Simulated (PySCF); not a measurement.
## A study: C$_{2}$HF$_{3}$, SMILES `FC(F)=CF`

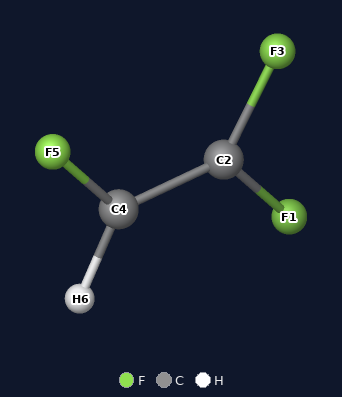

The molecule, with its atoms numbered as below. No frequency check shows the geometry to be a minimum.

Coordinates in Å:

```
F1      -1.5465    0.7384    0.0000
C2      -0.4241    0.0353    0.0000
F3      -0.6789   -1.2589    0.0000
C4       0.7669    0.6110    0.0000
F5       1.8964   -0.0970    0.0000
H6       0.9050    1.6802    0.0000
```

## 1. Bonding charge

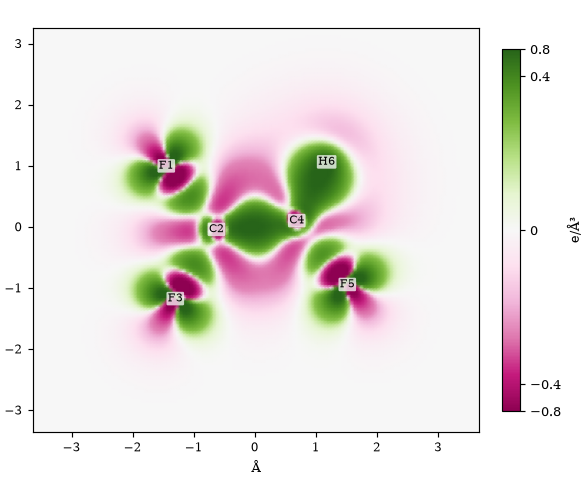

Deformation density (molecule less spherical, spin-averaged free atoms) in the molecular plane; colour scale in e/Å³, logarithmic beyond ±0.1; green: gain, pink: loss.

Computed with PySCF, PBE0/def2-TZVP, geometry: GFN2-xTB.

How much density has each bond in this plane gained at its critical point, relative to the free atoms?

Answer. C4–H6: +0.82 e/Å³ at the bond critical point (bond length 1.08 Å, Mayer order 1.0). C2–C4: +0.80 e/Å³ at the bond critical point (bond length 1.32 Å, Mayer order 1.8). C2–F3: +0.11 e/Å³ at the bond critical point (bond length 1.32 Å, Mayer order 1.1); up to 0.6 Å beside the axis the gain reaches +0.35 e/Å³. F1–C2: +0.10 e/Å³ at the bond critical point (bond length 1.32 Å, Mayer order 1.1); up to 0.6 Å beside the axis the gain reaches +0.34 e/Å³. C4–F5: +0.01 e/Å³ at the bond critical point (bond length 1.33 Å, Mayer order 1.1); up to 0.6 Å beside the axis the gain reaches +0.29 e/Å³. In all, 1.4 electrons gather in the regions of gain relative to the promolecule. A small or negative value marks a very polar bond, one between electron-rich atoms, whose free-atom densities already overlap strongly, a long bond to a heavier atom, or a closed-shell contact such as a hydrogen bond.

Where do the Hirshfeld charges lie?

Answer. The highest Hirshfeld charge is on C2 (+0.15 e), the lowest on F5 (−0.08 e).

```tsv
atom	charge (e)
F1	−0.07
C2	+0.15
F3	−0.06
C4	−0.01
F5	−0.08
H6	+0.07
```

## 2. Local ionisation energy

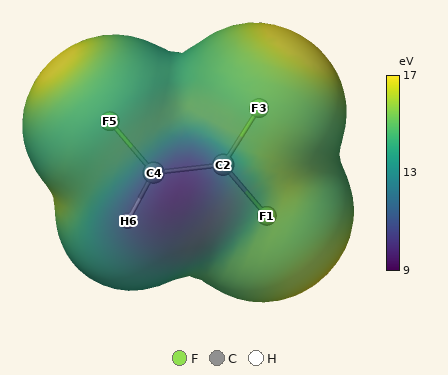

Average local ionisation energy on the surface of electron density 0.001 a.u.

Locate the minima of the map.

Answer. The lowest value is 9.4 eV, off the molecular plane, over C4 (2.0 Å), and at like points elsewhere. Further minima include 14.0 eV, 1.7 Å from F5; 14.3 eV, 1.7 Å from F5, and at like points elsewhere; 14.6 eV, 1.7 Å from F1. For comparison, the highest occupied orbital lies at −7.6 eV.

What volume does the surface enclose, and what is the dipole moment?

Answer. About 71 Å³; the dipole moment is 1.2 D.

## 3. In an electric field

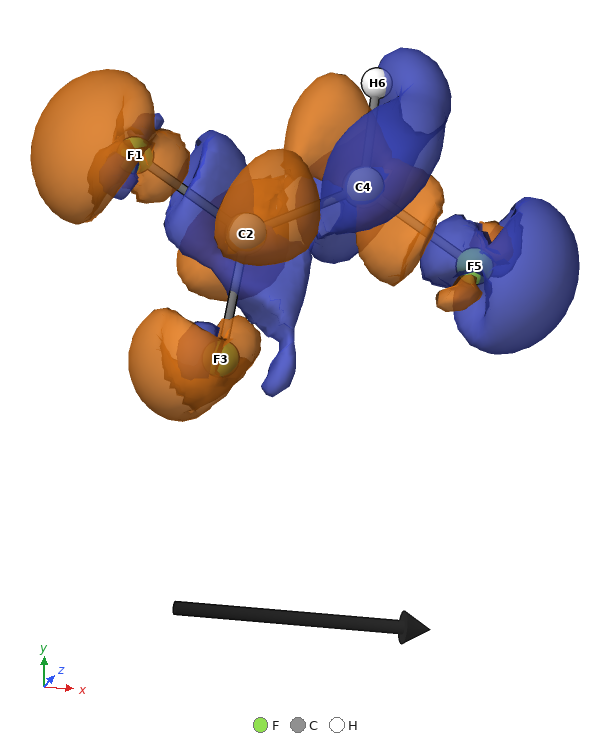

Change of the electron density in a uniform field of 0.21 V/Å along +x (arrow), surfaces at ±0.002 e/Å³ (orange: gain, blue: loss).

Level of theory: PBE0/def2-TZVP (PySCF), at a geometry from GFN2-xTB. A basis without diffuse functions makes polarisabilities too small.

How large is the response?

Answer. The induced dipole is 0.34 D (along the field); α along this axis, from the fields in both directions, is 34 bohr³ (5.0 Å³).

Which atoms gain and lose the most charge?

Answer. Electrons gather most on F1 (Hirshfeld charge changes by −0.010 e) and leave F5 most (+0.010 e); 0.035 electrons are displaced in all.

## 4. Removing or adding an electron

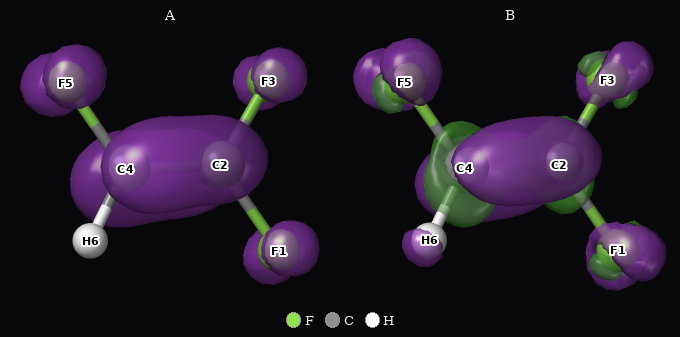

The Fukui function f⁻ from two separate SCF calculations and the density of the HOMO, at ±0.06 e/Å³ (purple positive, green negative).

Method: PBE0/def2-TZVP; geometry: GFN2-xTB; program: PySCF.

Which panel is which, and how good is the frozen-orbital picture?

Answer. B is f⁻ (it has negative regions), A the HOMO density. The HOMO lies on C4 (36 %), C2 (29 %) and F5 (14 %); f⁻ (Hirshfeld-condensed) is largest on C4 (0.25), C2 (0.21) and F5 (0.16); the vertical ionisation energy is 10.29 eV (the stability of the cation's solution wasn't checked). Relaxation shifts 18 % of the electron between atoms. The orbital energy is −7.64 eV.

Cost: 3 timed runs behind this (inputs of 6 atoms) took 13 to 40 s of wall time each, on one thread of Arm Neoverse V1. The hosts were shared with other jobs.
